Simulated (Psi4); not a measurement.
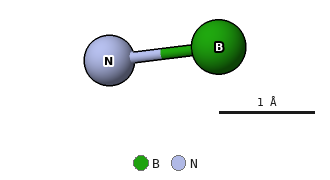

Figure 1. The input geometry (ball-and-stick view, seen at an oblique angle).

# BN: single-point calculation

BN (boron nitride), multiplicity 3, computed with MP3/aug-cc-pVTZ, UHF (Psi4 1.11).

The geometry comes from this level: GFN2-xTB.

## The input (job.dat)
```
memory 1.6 GB

molecule {
  0 3
  B
  N 1 r2

  r2 = 1.26843
}

set {
  basis aug-cc-pVTZ
  reference uhf
  scf_type disk_df
  freeze_core true
  mp_type df
  df_basis_scf def2-universal-jkfit
}

energy_value, wavefunction = energy('mp3', return_wfn=True)
```

Machine: 1 thread of AMD EPYC (Zen 3), 24 GiB of memory available, shared host.

Command:
```bash
psi4 job.dat job.out -n 1
```

## Output
```
Psi4 1.11 release

   => Loading Basis Set <=

    Name: AUG-CC-PVTZ
    Role: ORBITAL
    Keyword: BASIS

         ---------------------------------------------------------
                                   SCF
                              UHF Reference
                        1 Threads,   1525 MiB Core
         ---------------------------------------------------------

  ==> Geometry <==

    Molecular point group: c2v
    Full point group: C_inf_v

    Geometry (in Angstrom), charge = 0, multiplicity = 3:

       Center              X                  Y                   Z               Mass
    ------------   -----------------  -----------------  -----------------  -----------------
         B            0.000000000000     0.000000000000    -0.710125130466    11.009305360000
         N            0.000000000000     0.000000000000     0.558304869534    14.003074004430

  Running in c2v symmetry.

  Rotational constants: A = ************  B =      1.69995  C =      1.69995 [cm^-1]
  Rotational constants: A = ************  B =  50963.10668  C =  50963.10668 [MHz]
  Nuclear repulsion =   14.601674805428758

  Charge       = 0
  Multiplicity = 3
  Electrons    = 12
  Nalpha       = 7
  Nbeta        = 5

  ==> Algorithm <==

  SCF Algorithm Type is DISK_DF.
  DIIS enabled.
  MOM disabled.
  Fractional occupation disabled.
  Guess Type is SAD.
  Energy threshold   = 1.00e-08
  Density threshold  = 1.00e-08
  Integral threshold = 1.00e-12

  ==> Primary Basis <==

  Basis Set: AUG-CC-PVTZ
    Blend: AUG-CC-PVTZ
    Number of shells: 28
    Number of basis functions: 92
    Number of Cartesian functions: 110
    Spherical Harmonics?: true
    Max angular momentum: 3

   => Loading Basis Set <=

    Name: DEF2-UNIVERSAL-JKFIT
    Role: JKFIT
    Keyword: DF_BASIS_SCF

  ==> Integral Setup <==

  ==> DiskDFJK: Density-Fitted J/K Matrices <==

    J tasked:                  Yes
    K tasked:                  Yes
    wK tasked:                  No
    Integrals threads:           1
    Memory [MiB]:             1144
    Algorithm:                Core
    Integral Cache:           SAVE
    Schwarz Cutoff:          1E-12
    Fitting Condition:       1E-10

   => Auxiliary Basis Set <=

  Basis Set: DEF2-UNIVERSAL-JKFIT
    Blend: DEF2-UNIVERSAL-JKFIT
    Number of shells: 50
    Number of basis functions: 152
    Number of Cartesian functions: 182
    Spherical Harmonics?: true
    Max angular momentum: 4

  Minimum eigenvalue in the overlap matrix is 3.9086397171E-04.
  Reciprocal condition number of the overlap matrix is 7.7143556921E-05.
    Using symmetric orthogonalization.

  ==> Pre-Iterations <==

  SCF Guess: Superposition of Atomic Densities via on-the-fly atomic UHF (no occupation information).

   -------------------------
    Irrep   Nso     Nmo
   -------------------------
     A1        38      38
     A2        10      10
     B1        22      22
     B2        22      22
   -------------------------
    Total      92      92
   -------------------------

  ==> Iterations <==

                           Total Energy        Delta E     RMS |[F,P]|

   @DF-UHF iter SAD:   -77.93541640010841   -7.79354e+01   0.00000e+00
   @DF-UHF iter   1:   -78.94404874869599   -1.00863e+00   7.36251e-03 ADIIS/DIIS
   @DF-UHF iter   2:   -78.98497341626930   -4.09247e-02   5.06594e-03 ADIIS/DIIS
   @DF-UHF iter   3:   -79.01453839899018   -2.95650e-02   5.83151e-04 ADIIS/DIIS
   @DF-UHF iter   4:   -79.01581456494762   -1.27617e-03   2.08391e-04 ADIIS/DIIS
   @DF-UHF iter   5:   -79.01615900135650   -3.44436e-04   1.35849e-04 ADIIS/DIIS
   @DF-UHF iter   6:   -79.01637238870715   -2.13387e-04   9.46921e-05 DIIS
   @DF-UHF iter   7:   -79.01650634995565   -1.33961e-04   6.40540e-05 DIIS
   @DF-UHF iter   8:   -79.01659025738886   -8.39074e-05   3.29563e-05 DIIS
   @DF-UHF iter   9:   -79.01661499177345   -2.47344e-05   4.91408e-06 DIIS
   @DF-UHF iter  10:   -79.01661518383446   -1.92061e-07   1.46921e-06 DIIS
   @DF-UHF iter  11:   -79.01661519771649   -1.38820e-08   6.69153e-07 DIIS
   @DF-UHF iter  12:   -79.01661520097171   -3.25522e-09   3.17631e-07 DIIS
   @DF-UHF iter  13:   -79.01661520196370   -9.91989e-10   1.21820e-07 DIIS
   @DF-UHF iter  14:   -79.01661520210409   -1.40389e-10   3.80036e-08 DIIS
   @DF-UHF iter  15:   -79.01661520211324   -9.15179e-12   9.46713e-09 DIIS
  Energy and wave function converged.

  ==> Post-Iterations <==

   @Spin Contamination Metric:   3.266872490E-02
   @S^2 Expected:                2.000000000E+00
   @S^2 Observed:                2.032668725E+00
   @S   Expected:                1.000000000E+00
   @S   Observed:                1.000000000E+00

    Orbital Energies [Eh]
    ---------------------

    Alpha Occupied:

       1A1   -15.595027     2A1    -7.691889     3A1    -1.155848
       4A1    -0.589145     1B2    -0.522813     5A1    -0.495436
       1B1    -0.447492

    Alpha Virtual:

       2B2     0.037300     6A1     0.040515     2B1     0.042662
       7A1     0.052700     3B2     0.097528     3B1     0.114873
       8A1     0.151705     4B2     0.161133     4B1     0.167382
       9A1     0.177142     1A2     0.177412    10A1     0.179383
       5B2     0.247693    11A1     0.249331     5B1     0.262505
      12A1     0.318310     6B2     0.355978     6B1     0.362601
      13A1     0.463434     2A2     0.522131    14A1     0.522517
      15A1     0.591411     7B2     0.605939     7B1     0.618558
       3A2     0.638409    16A1     0.639032     8B2     0.656493
       8B1     0.656570     9B2     0.707963    17A1     0.717995
       9B1     0.721497    18A1     0.769815     4A2     0.817251
      19A1     0.818116    10B2     0.893686    10B1     0.910800
      11B2     0.935708    11B1     0.971276    20A1     1.044103
      21A1     1.188117    22A1     1.567182     5A2     1.584468
      23A1     1.594607    12B2     1.603247    12B1     1.603302
      13B2     1.638284    13B1     1.661372    24A1     1.779453
      25A1     1.845070    14B2     1.865344     6A2     1.868551
      26A1     1.870888    14B1     1.883994    15B2     1.995442
      15B1     2.018383     7A2     2.118231    27A1     2.118501
      16B2     2.190174    16B1     2.190192    28A1     2.271256
      17B2     2.383784    17B1     2.405077     8A2     2.551456
      29A1     2.551511    30A1     2.876864    18B2     2.890242
      18B1     2.926184    31A1     3.285564    19B2     3.887549
      19B1     3.936700    32A1     4.186552    20B2     4.939748
      20B1     4.939773    33A1     5.102199     9A2     5.103261
      10A2     5.161943    34A1     5.162127    21B2     5.338244
      21B1     5.380555    35A1     5.397398    22B2     5.515303
      22B1     5.556816    36A1     5.721232    37A1     9.567956
      38A1    11.397514

    Beta Occupied:

       1A1   -15.579280     2A1    -7.659900     3A1    -1.044478
       4A1    -0.519196     1B1    -0.446906

    Beta Virtual:

       5A1    -0.012333     1B2    -0.001790     2B1     0.043851
       6A1     0.050902     2B2     0.053597     7A1     0.073747
       3B1     0.153477     3B2     0.162196     8A1     0.163955
       4B1     0.167233     1A2     0.182486     9A1     0.182578
      10A1     0.186593     4B2     0.186996     5B1     0.274174
      11A1     0.275338     5B2     0.311748    12A1     0.338556
       6B1     0.391695     6B2     0.404718    13A1     0.520435
       2A2     0.542489    14A1     0.542664    15A1     0.630720
       7B1     0.639496     7B2     0.640931     8B1     0.662619
       8B2     0.662626     3A2     0.663550    16A1     0.663767
       9B1     0.731954     9B2     0.739812    17A1     0.744841
      18A1     0.792409     4A2     0.828085    19A1     0.828430
      10B1     0.923384    10B2     0.933299    11B1     0.973147
      11B2     0.999614    20A1     1.059016    21A1     1.228186
      12B1     1.615401    12B2     1.615407     5A2     1.625058
      22A1     1.625667    23A1     1.632258    13B1     1.677765
      13B2     1.682591    24A1     1.814346    25A1     1.879706
       6A2     1.883018    26A1     1.883403    14B2     1.908228
      14B1     1.916493    15B1     2.034436    15B2     2.035610
      27A1     2.164802     7A2     2.164827    16B2     2.218274
      16B1     2.218278    28A1     2.328627    17B2     2.431415
      17B1     2.439297    29A1     2.577957     8A2     2.578086
      30A1     2.904328    18B1     2.934593    18B2     2.944541
      31A1     3.309711    19B1     3.939689    19B2     3.948713
      32A1     4.208306    20B1     4.964908    20B2     4.964909
       9A2     5.135004    33A1     5.135044    10A2     5.191138
      34A1     5.191172    21B2     5.381322    21B1     5.386399
      35A1     5.418397    22B2     5.557252    22B1     5.557460
      36A1     5.736201    37A1     9.595225    38A1    11.418185

    Final Occupation by Irrep:
             A1    A2    B1    B2
    DOCC [     4,    0,    1,    0 ]
    SOCC [     1,    0,    0,    1 ]
    NA   [     5,    0,    1,    1 ]
    NB   [     4,    0,    1,    0 ]

  @DF-UHF Final Energy:   -79.01661520211324

   => Energetics <=

    Nuclear Repulsion Energy =             14.6016748054287575
    One-Electron Energy =                -135.4891692660637830
    Two-Electron Energy =                  41.8708792585217822
    Total Energy =                        -79.0166152021132433

  UHF NO Occupations:
  HONO-2 :    1 B1 1.9855339
  HONO-1 :    1 B2 1.0000000
  HONO-0 :    5 A1 1.0000000
  LUNO+0 :    2 B1 0.0144661
  LUNO+1 :    6 A1 0.0015657
  LUNO+2 :    7 A1 0.0004072
  LUNO+3 :    8 A1 0.0000007

Computation Completed

Properties will be evaluated at   0.000000,   0.000000,   0.000000 [a0]

Properties computed using the SCF density matrix

 Multipole Moments:

 ------------------------------------------------------------------------------------
     Multipole            Electronic (a.u.)      Nuclear  (a.u.)        Total (a.u.)
 ------------------------------------------------------------------------------------

 L = 1.  Multiply by 2.5417464519 to convert [e a0] to [Debye]
 Dipole X            :          0.0000000            0.0000000            0.0000000
 Dipole Y            :          0.0000000            0.0000000            0.0000000
 Dipole Z            :         -1.7329774            0.6755930           -1.0573843
 Magnitude           :                                                    1.0573843

 ------------------------------------------------------------------------------------

	total time  =          1 seconds =       0.02 minutes

  A requested method does not make use of molecular symmetry: further calculations in C1 point group.

  Constructing Basis Sets for DFOCC...

   => Loading Basis Set <=

    Name: DEF2-UNIVERSAL-JKFIT
    Role: JKFIT
    Keyword: DF_BASIS_SCF

   => Loading Basis Set <=

    Name: (AUG-CC-PVTZ AUX)
    Role: RIFIT
    Keyword: DF_BASIS_CC

  Module DFOCC Options:
  ----------------------------------------------------------------------------
  ACTIVE                        => (empty)
  BASIS_RELATIVISTIC            => (empty)
  BENCH                         => (empty)
  CC_DIIS_MAX_VECS              => (empty)
  CC_DIIS_MIN_VECS              => (empty)
  CC_LAMBDA                     => (empty)
  CC_MAXITER                    => (empty)
  CC_TYPE                       => (empty)
  CHOLESKY                      => FALSE           !
  CHOLESKY_TOLERANCE            => (empty)
  CI_TYPE                       => (empty)
  COMPUT_S2                     => (empty)
  CUBEPROP_BASIS_FUNCTIONS      => (empty)
  CUBEPROP_FILEPATH             => (empty)
  CUBEPROP_ISOCONTOUR_THRESHOLD => (empty)
  CUBEPROP_ORBITALS             => (empty)
  CUBEPROP_TASKS                => (empty)
  CUBIC_BASIS_TOLERANCE         => (empty)
  CUBIC_BLOCK_MAX_POINTS        => (empty)
  CUBIC_GRID_OVERAGE            => (empty)
  CUBIC_GRID_SPACING            => (empty)
  CUTOFF                        => (empty)
  DDX                           => (empty)
  DEBUG                         => (empty)
  DERTYPE                       => (empty)
  DF_BASIS_CC                   => (empty)
  DIE_IF_NOT_CONVERGED          => (empty)
  DKH_ORDER                     => (empty)
  DOCC                          => (empty)
  DO_DIIS                       => (empty)
  DO_LEVEL_SHIFT                => (empty)
  DO_SCS                        => FALSE           !
  DO_SOS                        => FALSE           !
  E3_SCALE                      => (empty)
  EKT_IP                        => (empty)
  EXTERNAL_POTENTIAL_SYMMETRY   => (empty)
  E_CONVERGENCE                 => 1e-06           !
  FREEZE_CORE                   => TRUE            !
  FREEZE_CORE_POLICY            => (empty)
  FROZEN_DOCC                   => (empty)
  FROZEN_UOCC                   => (empty)
  HESS_TYPE                     => (empty)
  INTEGRAL_CUTOFF               => (empty)
  INTEGRAL_PACKAGE              => (empty)
  LEVEL_SHIFT                   => (empty)
  LINEQ_SOLVER                  => (empty)
  LITERAL_CFOUR                 => (empty)
  LS_THC_BASIS_TOLERANCE        => (empty)
  LS_THC_DF                     => (empty)
  LS_THC_PRUNING_SCHEME         => (empty)
  LS_THC_RADIAL_POINTS          => (empty)
  LS_THC_SPHERICAL_POINTS       => (empty)
  LS_THC_S_EPSILON              => (empty)
  LS_THC_WEIGHTS_TOLERANCE      => (empty)
  MAT_NUM_COLUMN_PRINT          => (empty)
  MAX_MOGRAD_CONVERGENCE        => (empty)
  MAX_RADIAL_MOMENT             => (empty)
  MBIS_D_CONVERGENCE            => (empty)
  MBIS_MAXITER                  => (empty)
  MBIS_PRUNING_SCHEME           => (empty)
  MBIS_RADIAL_POINTS            => (empty)
  MBIS_SPHERICAL_POINTS         => (empty)
  MOLDEN_WITH_VIRTUAL           => (empty)
  MOLDEN_WRITE                  => (empty)
  MO_DIIS_NUM_VECS              => (empty)
  MO_MAXITER                    => (empty)
  MO_STEP_MAX                   => (empty)
  MP2_AMP_TYPE                  => (empty)
  MP2_OS_SCALE                  => (empty)
  MP2_SOS_SCALE                 => (empty)
  MP2_SOS_SCALE2                => (empty)
  MP2_SS_SCALE                  => (empty)
  MP2_TYPE                      => (empty)
  MP_TYPE                       => DF              !
  NAT_ORBS                      => FALSE           !
  NUM_FROZEN_DOCC               => (empty)
  NUM_FROZEN_UOCC               => (empty)
  NUM_GPUS                      => (empty)
  OCC_ORBS_PRINT                => (empty)
  OEPROP                        => (empty)
  OO_SCALE                      => (empty)
  OPT_METHOD                    => (empty)
  ORBITAL_OPTIMIZER_PACKAGE     => (empty)
  ORB_OPT                       => FALSE           !
  ORB_RESP_SOLVER               => (empty)
  ORTH_TYPE                     => (empty)
  PARENT_SYMMETRY               => (empty)
  PCG_BETA_TYPE                 => (empty)
  PCG_CONVERGENCE               => (empty)
  PCG_MAXITER                   => (empty)
  PCM                           => (empty)
  PE                            => (empty)
  PPL_TYPE                      => (empty)
  PRINT                         => (empty)
  PRINT_NOONS                   => (empty)
  PROPERTIES                    => (empty)
  PROPERTIES_ORIGIN             => (empty)
  PUREAM                        => (empty)
  QCHF                          => (empty)
  QC_MODULE                     => (empty)
  RAS1                          => (empty)
  RAS2                          => (empty)
  RAS3                          => (empty)
  RAS4                          => (empty)
  READ_SCF_3INDEX               => (empty)
  REGULARIZATION                => (empty)
  REG_PARAM                     => (empty)
  RELATIVISTIC                  => (empty)
  REMP_A                        => (empty)
  RESTRICTED_DOCC               => (empty)
  RESTRICTED_UOCC               => (empty)
  RMS_MOGRAD_CONVERGENCE        => (empty)
  R_CONVERGENCE                 => (empty)
  SCF_TYPE                      => DISK_DF         !
  SCREENING                     => (empty)
  SCS_TYPE                      => (empty)
  SOCC                          => (empty)
  SOS_TYPE                      => (empty)
  TRIPLES_IABC_TYPE             => (empty)
  WFN                           => (empty)
  WFN_TYPE                      => DF-OMP3         !
  WRITER_FILE_LABEL             => (empty)
  ZORA_BASIS_TOLERANCE          => (empty)
  ZORA_NR_DEBUG                 => (empty)
  ZORA_PRUNING_SCHEME           => (empty)
  ZORA_RADIAL_POINTS            => (empty)
  ZORA_SPHERICAL_POINTS         => (empty)

	For this residual convergence, default PCG convergence is:     1.00e-07
	For this energy convergence, default residual convergence is:     3.16e-07

 ==============================================================================
 ==============================================================================
 ==============================================================================

                     DF-MP3

 ==============================================================================
 ==============================================================================
 ==============================================================================

	MO spaces...

	 FC   AOCC   BOCC  AVIR   BVIR   FV
	------------------------------------------
	  2     5     3    85     87     0

	Number of basis functions in the DF-CC basis: 212

	Total memory requirement for DF+CC int:     17.93 MB

	Computing DF-MP2 energy ...
	=======================================================================
	Nuclear Repulsion Energy (a.u.)    :    14.60167480542876
	DF-HF Energy (a.u.)                :   -79.01661520211324
	REF Energy (a.u.)                  :   -79.01661520211324
	Alpha-Alpha Contribution (a.u.)    :    -0.04179647008646
	Alpha-Beta Contribution (a.u.)     :    -0.16310378269657
	Beta-Beta Contribution (a.u.)      :    -0.01478533542443
	Scaled_SS Correlation Energy (a.u.):    -0.01886060183696
	Scaled_OS Correlation Energy (a.u.):    -0.19572453923589
	DF-SCS-MP2 Total Energy (a.u.)     :   -79.23120034318609
	DF-SOS-MP2 Total Energy (a.u.)     :   -79.22865011961879
	DF-SCS(N)-MP2 Total Energy (a.u.)  :   -79.11619917981240
	DF-MP2 Correlation Energy (a.u.)   :    -0.21968558820746
	DF-MP2 Total Energy (a.u.)         :   -79.23630079032070
	=======================================================================

	=======================================================================
	================ MP3 FINAL RESULTS ====================================
	=======================================================================
	Nuclear Repulsion Energy (a.u.)    :    14.60167480542876
	SCF Energy (a.u.)                  :   -79.01661520211324
	REF Energy (a.u.)                  :   -79.01661520211324
	Alpha-Alpha Contribution (a.u.)    :    -0.04139457910156
	Alpha-Beta Contribution (a.u.)     :    -0.17747411505716
	Beta-Beta Contribution (a.u.)      :    -0.01376473453309
	3rd Order Energy (a.u.)            :    -0.01294784048436
	DF-MP2.5 Correlation Energy (a.u.) :    -0.22615950844963
	DF-MP2.5 Total Energy (a.u.)       :   -79.24277471056288
	DF-MP3 Correlation Energy (a.u.)   :    -0.23263342869181
	DF-MP3 Total Energy (a.u.)         :   -79.24924863080506
	=======================================================================

	total time  =          3 seconds =       0.05 minutes

    Psi4 run time: 0:00:04.29
```

## Key numbers

| quantity | value |
| --- | --- |
| outcome | converged |
| total energy | −79.249249 hartree |
| SCF energy | −79.016615 hartree |
| MP2 energy | −79.236301 hartree |
| correlation energy | −0.232633 hartree |
| basis functions | 92 |
| ⟨S²⟩ | 2.033 |
| wall time | 5.7 s |
| peak memory | 0.26 GiB |

Settings chosen away from the usual ones: df_basis_scf set to def2-universal-jkfit.
